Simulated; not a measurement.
# States layer by layer in Pb(311)

The density of states of Pb(311), projected onto the atoms of each layer (r²SCAN, 18 × 10 k-points in the plane). Symbols along the top name the layers, the dashed line is the Fermi level. The brightest or darkest 1 % of values share one colour.

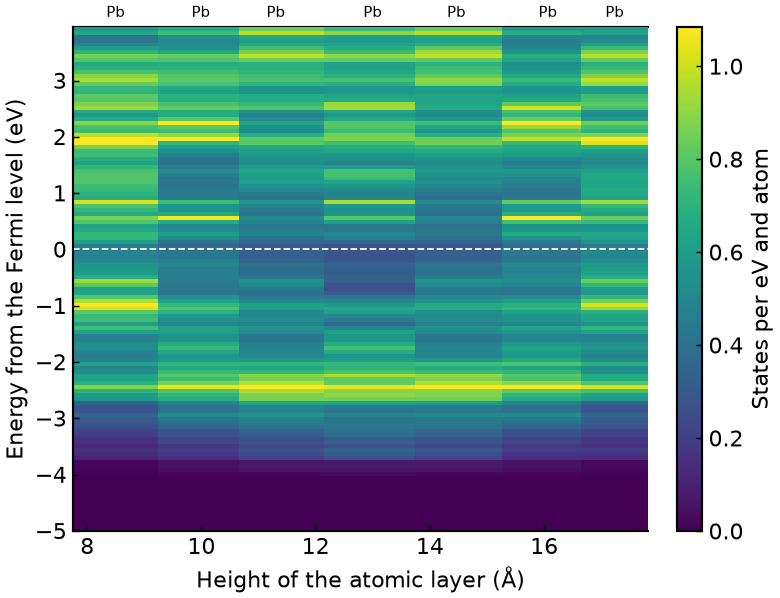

Within 1 eV of the Fermi level the lowest layer holds 0.70 states per eV and atom, the topmost 0.65 and the middle one 0.44. Spin–orbit coupling is left out.

Values given without a source come from calculations.

Cost of the run (SCF and DOS, r2SCAN, Pb, 7 atoms, k-mesh 18×10×1, cutoff 500 eV): 3.6 min of wall time on 4 threads of Arm Neoverse V2, shared host.
